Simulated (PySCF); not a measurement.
## Run report: C4H7ClO, NMR shielding calculation

The run: NMR shielding calculation of C4H7ClO (2-chloroethyl vinyl ether), SMILES C=COCCCl. Method and program: GIAO PBE0/pcSseg-1 NMR shielding, non-relativistic, gas phase (PySCF 2.14.0).

The geometry comes from this level: GFN2-xTB, MD frame at 4885.5 fs, 500 K. Figures and captions count atoms from 1; the log counts them from 0 in places.

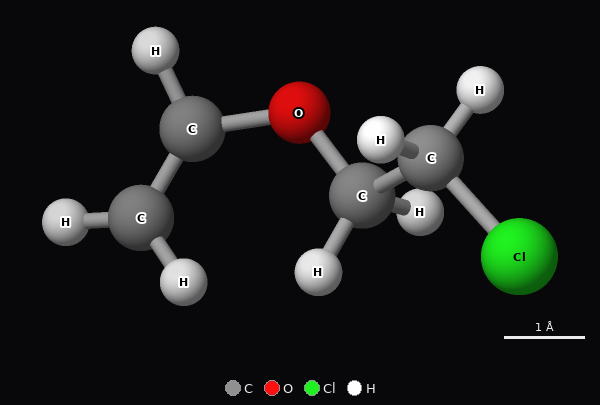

**Figure 1.** The input geometry (ball-and-stick view, seen at a tilt).

## Input
```
{"job": {"kind": "nmr", "xc": "PBE0", "basis": "pcSseg-1", "pop": false}, "charge": 0, "multiplicity": 1}
C      0.382216     2.877208     2.967754
C      1.411243     2.902977     2.184078
O      2.432305     1.955523     2.095854
C      2.463660     0.868396     2.948734
C      3.913074     0.661384     3.484080
Cl     3.912583    -0.829792     4.289328
H      0.453870     2.131576     3.760287
H     -0.395577     3.543129     2.819798
H      1.728085     3.772098     1.602131
H      1.781338     0.917646     3.895952
H      2.286379    -0.016778     2.365459
H      4.682524     0.540626     2.744315
H      4.234624     1.501649     4.140548
```

The first line tells a small driver script what to run in PySCF; the rest is the geometry in Å.

Machine: 1 CPU thread, shared host.

Launched with:
```bash
OMP_NUM_THREADS=1 python <driver script> task.json out
```

## Log
```
coarse grid: 11400 points
cycle   1  E = -691.4249346870  dE =  8.082e-01  |g| = 5.175e-01  |ddm| = 3.113e+00
cycle   2  E = -691.4029965614  dE =  2.194e-02  |g| = 6.413e-01  |ddm| = 8.420e-01
cycle   3  E = -691.4779039060  dE = -7.491e-02  |g| = 9.487e-02  |ddm| = 4.871e-01
cycle   4  E = -691.4793758929  dE = -1.472e-03  |g| = 3.498e-02  |ddm| = 8.537e-02
cycle   5  E = -691.4796182863  dE = -2.424e-04  |g| = 1.344e-02  |ddm| = 3.659e-02
cycle   6  E = -691.4796625518  dE = -4.427e-05  |g| = 2.730e-03  |ddm| = 1.262e-02
cycle   7  E = -691.4796642168  dE = -1.665e-06  |g| = 7.191e-04  |ddm| = 2.472e-03
final grid: 105392 points
cycle   8  E = -691.5261190236  dE = -2.647e-05  |g| = 1.084e-02  |ddm| = 1.989e-02
cycle   9  E = -691.5260927778  dE =  2.625e-05  |g| = 1.624e-02  |ddm| = 1.572e-02
cycle  10  E = -691.5261401793  dE = -4.740e-05  |g| = 1.785e-03  |ddm| = 1.050e-02
cycle  11  E = -691.5261408601  dE = -6.807e-07  |g| = 4.233e-04  |ddm| = 1.833e-03
cycle  12  E = -691.5261409000  dE = -3.994e-08  |g| = 1.154e-04  |ddm| = 4.143e-04
cycle  13  E = -691.5261409032  dE = -3.236e-09  |g| = 2.472e-05  |ddm| = 9.960e-05
cycle  14  E = -691.5261409034  dE = -1.285e-10  |g| = 7.886e-06  |ddm| = 2.605e-05
```

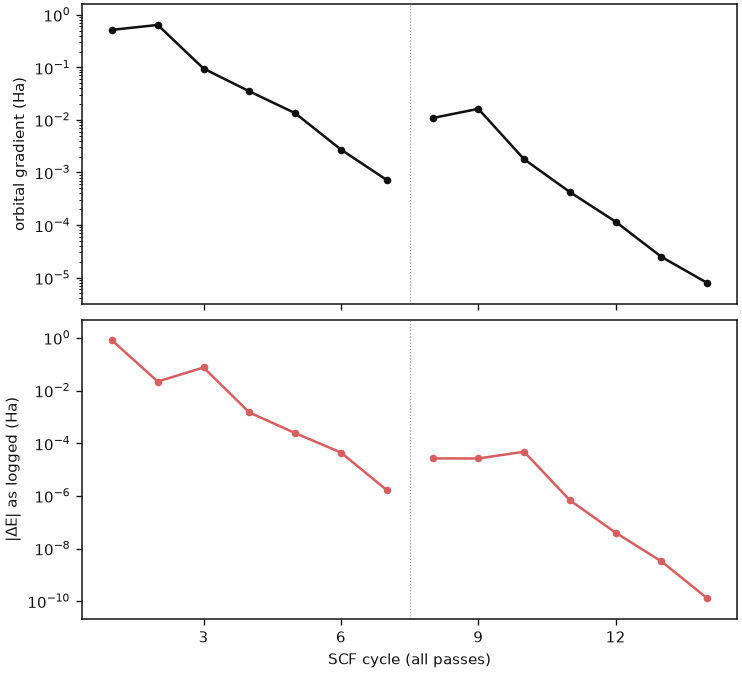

**Figure 2.** Convergence of the self-consistent field: orbital gradient and size of the energy change against the SCF cycle. The dotted line marks the change from a coarse to the final integration grid. The first 7 cycles use a coarse grid, the final grid takes over at cycle 8, and the field converges after 14 cycles in all.

```
converged SCF energy = -691.5261409034

GIAO shielding tensors (ppm)
atom      isotropic    diamagn.    paramagn.     s11        s22        s33       span
  0 C       99.573     260.198    -160.625    -14.196    128.003    184.910    199.106
  1 C       27.277     246.289    -219.011    -84.620     65.706    100.746    185.365
  2 O      203.933     397.649    -193.716    100.092    226.033    285.674    185.583
  3 C      117.195     238.968    -121.773     79.478    114.130    157.977     78.498
  4 C      146.155     245.522     -99.367    122.037    144.017    172.410     50.373
  5 Cl     934.630    1143.110    -208.480    833.951    898.183   1071.758    237.807
  6 H       26.454      34.143      -7.689     23.612     24.886     30.864      7.252
  7 H       27.501      31.080      -3.579     25.356     26.972     30.177      4.821
  8 H       24.855      29.622      -4.766     21.320     26.263     26.984      5.664
  9 H       26.016      28.764      -2.749     20.769     26.933     30.344      9.575
 10 H       28.225      31.872      -3.647     23.284     29.888     31.502      8.218
 11 H       28.113      28.797      -0.684     21.483     27.838     35.017     13.534
 12 H       28.096      23.832       4.263     23.155     27.459     33.672     10.517
```

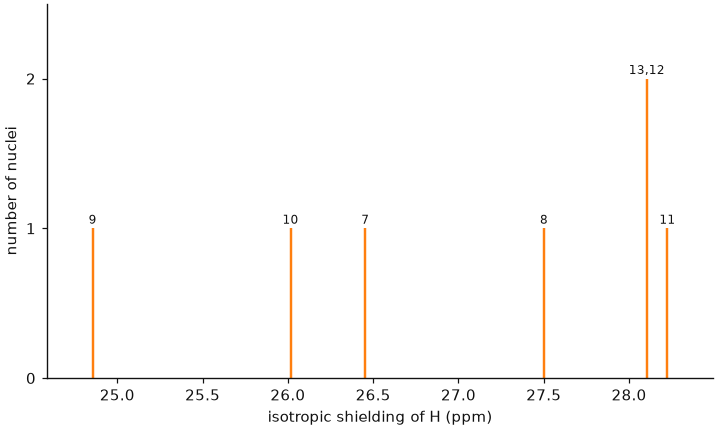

**Figure 3.** Isotropic shieldings of the hydrogen nuclei in this fixed geometry, labelled by atom number; shielding grows to the right, so chemical shift grows to the left. The least shielded is H9 (24.9 ppm), the most shielded H11 (28.2 ppm).

## Key numbers

```csv
quantity,value
outcome,converged
total energy,−691.526141 hartree
HOMO,−6.99 eV
LUMO,0.50 eV
dipole moment,1.34 D
"isotropic shielding, C",27.3 to 146.2 ppm
"isotropic shielding, O",203.9 ppm
"isotropic shielding, Cl",934.6 ppm
"isotropic shielding, H",24.9 to 28.2 ppm
wall time,9.5 s
peak memory,0.73 GiB
```

Hardware: one thread of Arm Neoverse V2. The machine was shared with other jobs.
